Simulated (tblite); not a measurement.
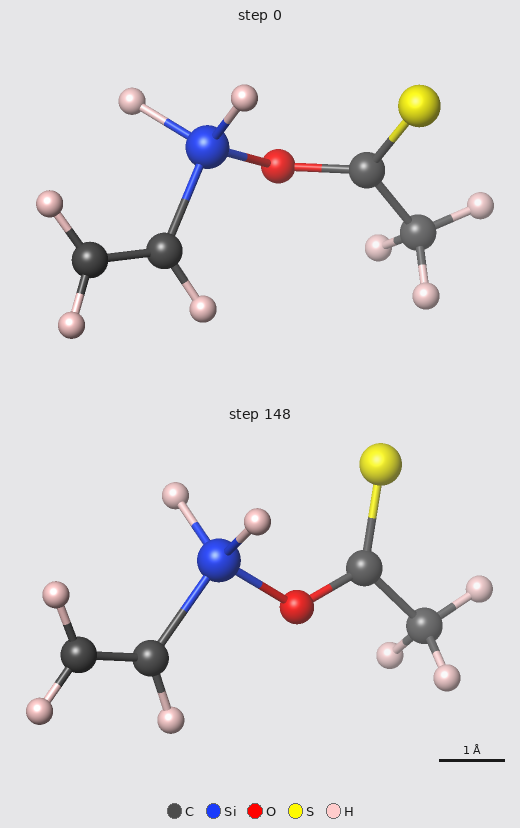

The structure of C4H8OSSi before (top) and after (bottom) a relaxation, at one scale.

The picture is a ball-and-stick view, seen at a tilt.

Theory: GFN2-xTB geometry optimisation, gas phase in tblite. 

Describe what moved and what it gained.

The energy falls by 12.2 kcal/mol in 148 geometry steps. The largest move after the best rigid fit is that of the S atom, 1.28 Å. Largest moves by element: S 1.28 Å, O 0.92 Å, H 0.67 Å, Si 0.34 Å, C 0.25 Å. Near-neighbour distances that change, for instance: S–Si 3.332 → 3.162 Å, C–O 1.377 → 1.310 Å, O–Si 1.721 → 1.664 Å, C–Si 1.839 → 1.875 Å. Bond angles that change, for instance: C–Si–O 109.3° → 99.3°, C–Si–H 105.5° → 113.6°, H–C–H 122.3° → 115.8°. Among other motions, groups turn about O–Si by about 85°, C–C by about 35°, C–O by about 35°.

The GFN2-xTB geometry optimisation behind this (15 atoms in its input) needed 1.7 s of wall time on one thread of Arm Neoverse N1, with a peak memory of 0.18 GiB. The host was shared with other jobs.
